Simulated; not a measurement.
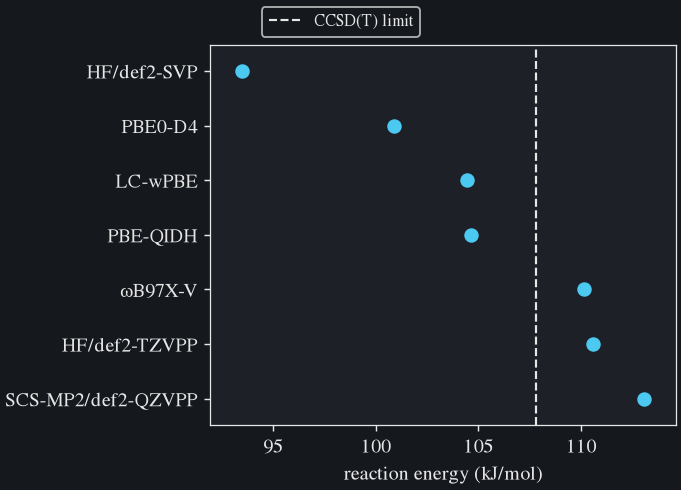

Electronic reaction energy of CH₃ClF₂Si (F[SiH2]C(F)Cl) + H₂ ([H][H]) → CH₄ClFSi (FC([SiH3])Cl) + HF (F) (SMILES in brackets) at several levels (functionals in def2-TZVPP unless a basis is named), isolated molecules at PBE0-D4 triple-zeta geometries, minima by their frequencies, no zero-point or thermal terms. The line is frozen-core CCSD(T) at the basis limit (MP2 extrapolated from triple and quadruple zeta, plus CCSD(T) less MP2 in a smaller set). PBE-QIDH holds a correlation term that converges slowly with the basis, so part of the distance to the limit is basis error. No dispersion term is added to LC-wPBE and PBE-QIDH. The distance of HF/def2-SVP and SCS-MP2/def2-QZVPP to the limit includes basis error.

Q: What range do the values span, the line included?

A: From 93.5 kJ/mol (HF/def2-SVP) to 113.1 kJ/mol (SCS-MP2/def2-QZVPP).

Q: What do zero-point energy and temperature add?

A: Zero-point change 10.5 kJ/mol; at 298.15 K and 1 bar the CCSD(T) limit plus thermal terms gives an enthalpy of reaction of 116.5 and a free energy of 110.3 kJ/mol (harmonic PBE0-D4 modes, ideal gas).

Note: one conformer of each flexible molecule.
